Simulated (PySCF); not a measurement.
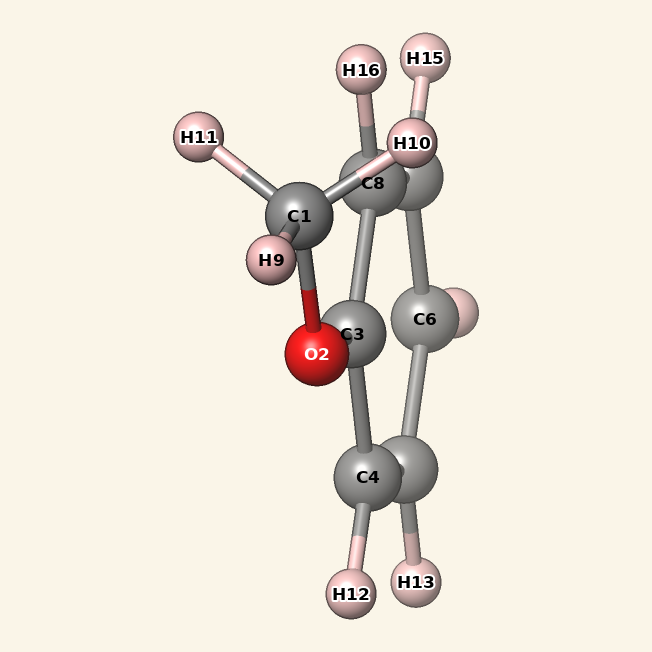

C3 lies behind O2. The molecule seen a little off the O2–C3 bond, O2 in front. Depth is shown by fading: the farther an atom, the more it takes the colour of the background. The computed structure is the end point of a PBE0-D3(BJ)/def2-SVP optimisation. No frequency run is at hand to confirm it as a minimum.

**What is the torsion angle C1–O2–C3–C4? The sign is positive where the front bond must turn clockwise to cover the back bond.**

180°, antiperiplanar (anti).

Run time: the PBE0-D3(BJ)/def2-SVP geometry optimisation behind this (16 atoms in its input) took 28 s of wall time on one thread of Arm Neoverse V1, with a peak memory of 0.6 GiB. The host was shared with other jobs.
